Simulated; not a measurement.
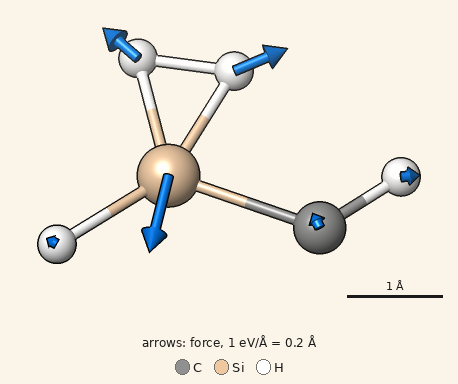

Starting geometry of CH$_{4}$Si with the computed forces as blue arrows. A ball-and-stick model, seen at a tilt.

All numbers below come from RKS PBE-D4/def2-SVP.

The input:
```yaml
crystal:
  periodic: [false, false, false]
  atoms:
    - {symbol: C, position_ang: [-0.712900, -0.527688, -0.255346]}
    - {symbol: Si, position_ang: [0.599114, 0.443473, 0.214584]}
    - {symbol: H, position_ang: [-1.384763, -0.977839, 0.466164]}
    - {symbol: H, position_ang: [0.007907, 0.247248, 1.490659]}
    - {symbol: H, position_ang: [0.909212, 0.734745, 1.630241]}
    - {symbol: H, position_ang: [1.521305, 1.064293, -0.759705]}
basis:
  gaussian: {orbitals: def2-SVP}
hamiltonian: {xc: pbe, dispersion: d4}
relax: {f_tol: 0.03, max_steps: 250}
```

Command:
```bash
dft run in.yaml --threads 2 --pin off --events-out ev --progress --plain --max-ram 4352MiB
```

Is this structure relaxed? If not, where do the atoms go?

It isn't relaxed: the largest force vector, on Si2, is 4.63 eV/Å. The final displacements follow the starting forces only in part (cosine between the two patterns 0.37). The largest move after the best rigid fit is that of H4, 1.28 Å. Largest moves by element: H 1.28 Å, C 0.89 Å, Si 0.28 Å. Near-neighbour distances that change, for instance: H4–H5 1.034 → 3.126 Å, Si2–H4 1.420 → 2.488 Å, C1–H4 2.042 → 1.101 Å, C1–Si2 1.699 → 1.722 Å. New bonds form: C1–H4 (2.04 → 1.10 Å). Bonds break: Si2–H4 (1.42 → 2.49 Å). Among other motions, groups turn about C1–Si2 by about 180°. After 11 geometry steps the energy has fallen by 5.251 eV. The largest force component goes from 4.5 to 0.0078 eV/Å.

Time and hardware: the run behind this (6 atoms in its input) took 7 s of wall time on 2 threads of Arm Neoverse V1. The host was shared, and the program was a development build.
